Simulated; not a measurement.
# Neighbours in TiSi, shell by shell

TiSi (space group Pm3̄m, No. 221), with a = 3.079 Å. Cell and atoms were relaxed with PBEsol.

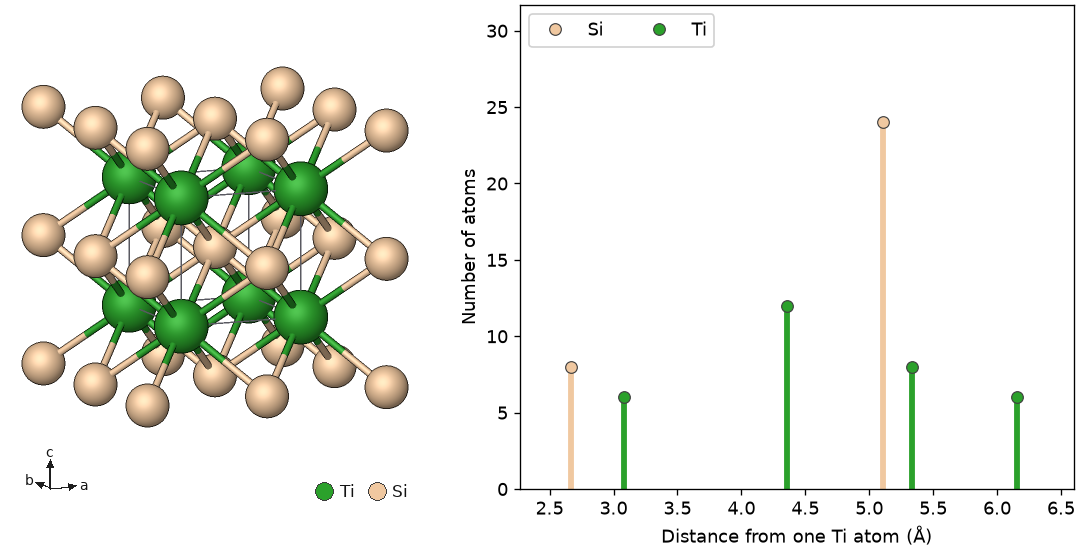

Counting outward from one Ti, the atoms come in shells: 8 Si at 2.67 Å, 6 Ti at 3.08 Å, 12 Ti at 4.35 Å and 24 Si at 5.11 Å. These are the distances at which a pair distribution function of the crystal peaks. The nearest other Ti atoms lie 3.08 Å away, 1.15 times as far as the first shell.

```
distance (Å)  element  atoms
       2.666       Si      8
       3.079       Ti      6
       4.354       Ti     12
       5.106       Si     24
       5.333       Ti      8
       6.158       Ti      6
```

The structure was constructed for the calculation and doesn't come from an experiment.

The run (cell relaxation, PBEsol, TiSi, 2 atoms, k-mesh 12×12×12, cutoff 420 eV) took 2.2 s on 4 threads of Arm Neoverse V2, shared host.
